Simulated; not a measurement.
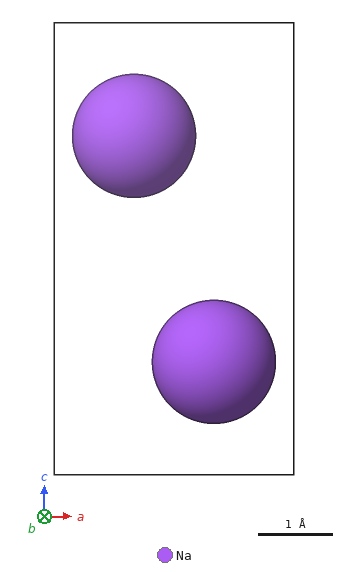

Starting structure of crystalline Na (built on the hcp type). Style: spheres-only. Shown: the cell of the calculation, along the b axis.

All numbers below come from DFT PBE, scalar-relativistic, plane waves, PAW.

The input:
```yaml
crystal:
  lattice:
    - [3.7682404875, 0.0, 0.0]
    - [-1.8841202437, 3.2633919897, 0.0]
    - [0.0, 0.0, 6.1547927962]
  atoms:
    - { symbol: Na, position: [0.3333333333, 0.6666666667, 0.75] }
    - { symbol: Na, position: [0.6666666667, 0.3333333333, 0.25] }
basis:
  ecutwfc: 600
  ecutrho_ratio: 5
kpoints:
  mp_grid: { grid: [14, 14, 8] }
hamiltonian:
  xc: pbe
scf:
  occupations: { method: gaussian, width: 0.05 }
output:
  forces: true
  stress: true
  eigenvalues: true
relax:
  f_tol: 0.01
  max_steps: 60
  cell: { stress_tol: 0.04 }
```

Question: Predict the outcome.

Answer: The atoms keep their places relative to the cell (all moves are under 0.005 Å). The volume changes by −2.2 %, with a = b 3.768 → 3.743 Å (−0.7 %), c 6.155 → 6.104 Å (−0.8 %). Near-neighbour distances that change, for instance: Na1–Na1 3.768 → 3.743 Å. The space group stays P6_3/mmc (No. 194). The energy falls by 0.4 meV per atom in 2 accepted moves (3 points after the start). All forces vanish by symmetry, so only the cell relaxes. Pressure: −0.16 GPa at the start and 0.00 GPa at the end. At 1 point the geometry stayed and the basis and grid were re-selected for the new cell (energy shift of less than 0.05 meV per atom at most each time).

Final geometry:

```
Na
1.0
     3.74279    0.00000    0.00000
    -1.87139    3.24135    0.00000
     0.00000    0.00000    6.10434
Na
2
Cartesian
  0.0000 2.1609 4.5783
  1.8714 1.0804 1.5261
```

The PBE cell relaxation behind this (2 atoms in its input) took 12 s of wall time on 2 threads (processor not recorded). The program was a development build.
